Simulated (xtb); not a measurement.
# GFN2-xTB run of Li4H4 ((LiH)4 cube)

Aim: the vertical ionisation energy of Li4H4 ((LiH)4 cube) at GFN2-xTB, from 2 runs. 

The calculation is run with xtb 6.7.1.

9 further runs of the same task are left out: 9 set aside as unsound or not needed.

**1. The structure to begin with**

Li4H4: 8 atoms, total charge 0, spin state singlet. Geometry: a GFN1-xTB relaxation, a rough one for these elements and not checked as a minimum.

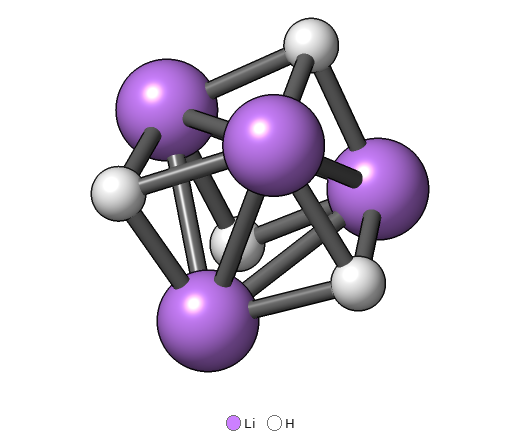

Viewed from a chosen angle; lithium purple, hydrogen white.

**2. Energy and forces at GFN2-xTB**

input.xyz reads:

```xyz
8

Li     1.293290     0.325620     0.645200
H      0.541010     1.489960    -0.553290
Li    -0.996260     1.046320     0.327570
H     -0.198880     0.067650     1.662670
Li    -0.485230    -1.311870     0.491600
H      1.125480    -1.185740    -0.374880
Li     0.180880    -0.063960    -1.470610
H     -1.460300    -0.367970    -0.728270
```

On the command line:

```sh
$ xtb input.xyz --grad > xtb.out
```

The program printed:

```text
* xtb version 6.7.1
[...]
          :  # basis functions                  20          :
[...]
          :  # electrons                         8          :
[...]
          :  Hamiltonian                  GFN2-xTB          :
[...]
          :  net charge                          0          :
          :  unpaired electrons                  0          :
[...]
   *** convergence criteria satisfied after 11 iterations ***
[...]
         ::                     SUMMARY                     ::
         :::::::::::::::::::::::::::::::::::::::::::::::::::::
         :: total energy              -3.224585131460 Eh    ::
         :: gradient norm              0.008812420522 Eh/a0 ::
         :: HOMO-LUMO gap              6.435218729003 eV    ::
         ::.................................................::
         :: SCC energy                -3.252206142894 Eh    ::
         :: -> isotropic ES            0.075974378305 Eh    ::
         :: -> anisotropic ES          0.011901279334 Eh    ::
         :: -> anisotropic XC         -0.005051335945 Eh    ::
         :: -> dispersion             -0.009752560801 Eh    ::
         :: repulsion energy           0.027621011434 Eh    ::
         :: add. restraining           0.000000000000 Eh    ::
         :: total charge              -0.000000000000 e     ::
         :::::::::::::::::::::::::::::::::::::::::::::::::::::
[...]
         4        2.0000           -0.3702368             -10.0747 (HOMO)
         5                         -0.1337469              -3.6394 (LUMO)
[...]
     #   Z          covCN         q      C6AA      α(0)
     1   3 Li       4.997     0.443     6.204     4.574
     2   1 H        2.057    -0.443    72.455    13.288
     3   3 Li       4.996     0.443     6.203     4.573
     4   1 H        2.063    -0.443    72.489    13.292
     5   3 Li       4.995     0.443     6.202     4.573
     6   1 H        2.062    -0.443    72.339    13.278
     7   3 Li       4.987     0.442     6.205     4.574
     8   1 H        2.080    -0.442    71.652    13.215
[...]
molecular dipole:
                 x           y           z       tot (Debye)
 q only:       -0.016      -0.008      -0.011
   full:       -0.020      -0.011      -0.017       0.072
molecular quadrupole (traceless):
[...]
          | TOTAL ENERGY               -3.224585131460 Eh   |
          | GRADIENT NORM               0.008812420522 Eh/α |
          | HOMO-LUMO GAP               6.435218729003 eV   |
           -------------------------------------------------
[...]
```

Standard error:

```text
normal termination of xtb
```

It took 0.017 s on 1 thread of AMD EPYC 9R45 (Zen 5), shared host.

**3. The doublet cation, same level**

coord reads:

```
$coord angs
     1.2932900     0.3256200     0.6452000  Li
     0.5410100     1.4899600    -0.5532900  H
    -0.9962600     1.0463200     0.3275700  Li
    -0.1988800     0.0676500     1.6626700  H
    -0.4852300    -1.3118700     0.4916000  Li
     1.1254800    -1.1857400    -0.3748800  H
     0.1808800    -0.0639600    -1.4706100  Li
    -1.4603000    -0.3679700    -0.7282700  H
$end
```

On the command line:

```sh
$ xtb coord --chrg 1 --uhf 1 --json --grad > run.log 2> xtb.err
```

The program printed:

```text
* xtb version 6.7.1
[...]
          :  # basis functions                  20          :
[...]
          :  # electrons                         7          :
[...]
          :  Hamiltonian                  GFN2-xTB          :
[...]
          :  net charge                          1          :
          :  unpaired electrons                  1          :
[...]
   *** convergence criteria satisfied after 18 iterations ***
[...]
         ::                     SUMMARY                     ::
         :::::::::::::::::::::::::::::::::::::::::::::::::::::
         :: total energy              -2.757457773601 Eh    ::
         :: gradient norm              0.029876198818 Eh/a0 ::
         :: HOMO-LUMO gap              6.666150662876 eV    ::
         ::.................................................::
         :: SCC energy                -2.785078785035 Eh    ::
         :: -> isotropic ES            0.142113797378 Eh    ::
         :: -> anisotropic ES          0.002159890033 Eh    ::
         :: -> anisotropic XC         -0.006777981831 Eh    ::
         :: -> dispersion             -0.002847473942 Eh    ::
         :: repulsion energy           0.027621011434 Eh    ::
         :: add. restraining           0.000000000000 Eh    ::
         :: total charge               1.000000000000 e     ::
         :::::::::::::::::::::::::::::::::::::::::::::::::::::
[...]
         4        1.6258           -0.5710154             -15.5381 (HOMO)
         5                         -0.3260389              -8.8720 (LUMO)
[...]
     #   Z          covCN         q      C6AA      α(0)
     1   3 Li       4.997     0.491     6.020     4.505
     2   1 H        2.057    -0.240    14.331     5.910
     3   3 Li       4.996     0.492     6.016     4.504
     4   1 H        2.063    -0.240    14.333     5.910
     5   3 Li       4.995     0.493     6.015     4.504
     6   1 H        2.062    -0.241    14.434     5.931
     7   3 Li       4.987     0.492     6.017     4.504
     8   1 H        2.080    -0.246    14.918     6.030
[...]
molecular dipole:
                 x           y           z       tot (Debye)
 q only:        0.000      -0.001      -0.001
   full:        0.003      -0.000      -0.002       0.008
molecular quadrupole (traceless):
[...]
          | TOTAL ENERGY               -2.757457773601 Eh   |
          | GRADIENT NORM               0.029876198818 Eh/α |
          | HOMO-LUMO GAP               6.666150662876 eV   |
           -------------------------------------------------
[...]
```

Standard error:

```text
normal termination of xtb
```

Run time: 0.021 s. Hardware: 1 thread of AMD EPYC 9R45 (Zen 5), shared host.

**4. Outcome**

At GFN2-xTB:

| quantity | value |
| --- | --- |
| singlet Li4H4: total energy | -3.22459 Eh |
| singlet Li4H4: dipole moment | 0.07 D |
| singlet Li4H4: HOMO energy | -10.07 eV |
| singlet Li4H4: LUMO energy | -3.64 eV |
| singlet Li4H4: HOMO–LUMO gap | 6.44 eV |
| singlet Li4H4: dispersion energy | -25.61 kJ/mol |
| singlet Li4H4: largest force on an atom | 0.220 eV/Å |
| singlet Li4H4: mean polarisability (D4 model) | 71.4 bohr³ |
| doublet cation: total energy | -2.75746 Eh |
| doublet cation: HOMO energy (partly filled) | -15.54 eV |
| doublet cation: LUMO energy | -8.87 eV |
| doublet cation: dispersion energy | -7.48 kJ/mol |
| doublet cation: largest force on an atom | 0.767 eV/Å |
| doublet cation: mean polarisability (D4 model) | 41.8 bohr³ |
| vertical ionisation energy (to the doublet cation) | 12.711 eV |

Removing an electron at fixed nuclei costs 12.71 eV (293 kcal/mol). No empirical shift is applied, and without it xTB methods put this difference several eV too high. Mulliken charges (singlet Li4H4) run from -0.44 on H4 to +0.44 on Li5. Mulliken charges (doublet cation) run from -0.25 on H8 to +0.49 on Li5.
